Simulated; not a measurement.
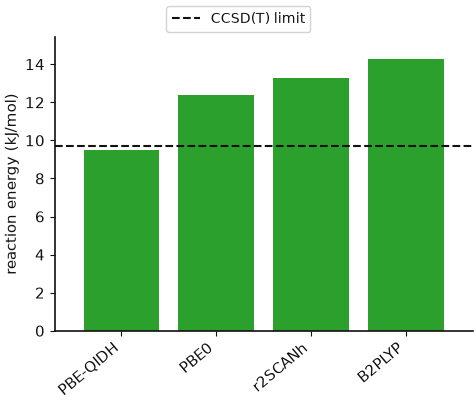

Electronic reaction energy of CH₃FOSe (OC(F)[SeH]) + H₂O (O) → CH₄O₂Se (OC(O)[SeH]) + HF (F) (SMILES in brackets) at several levels (functionals in def2-TZVPP unless a basis is named), isolated molecules at PBE0-D4 triple-zeta geometries, minima by their frequencies, no zero-point or thermal terms. The line is frozen-core CCSD(T) at the basis limit (MP2 extrapolated from triple and quadruple zeta, plus CCSD(T) less MP2 in a smaller set). PBE-QIDH and B2PLYP hold a correlation term that converges slowly with the basis, so part of the distance to the limit is basis error. No dispersion term is added to PBE-QIDH and B2PLYP.

**What do zero-point energy and temperature add?**

Zero-point change −0.7 kJ/mol; at 298.15 K and 1 bar the CCSD(T) limit plus thermal terms gives an enthalpy of reaction of 9.4 and a free energy of 11.0 kJ/mol (harmonic PBE0-D4 modes, ideal gas).

**Give the values.**

```tsv
level	kJ/mol	less CCSD(T) limit
PBE-QIDH	9.5	−0.2
PBE0	12.4	2.7
r2SCANh	13.3	3.6
B2PLYP	14.3	4.6
CCSD(T) limit	9.7	0.0
```

Known limits of this run: no scalar relativity up to krypton; outer-core shells are correlated without core-valence functions, which makes the correlated values less sure.
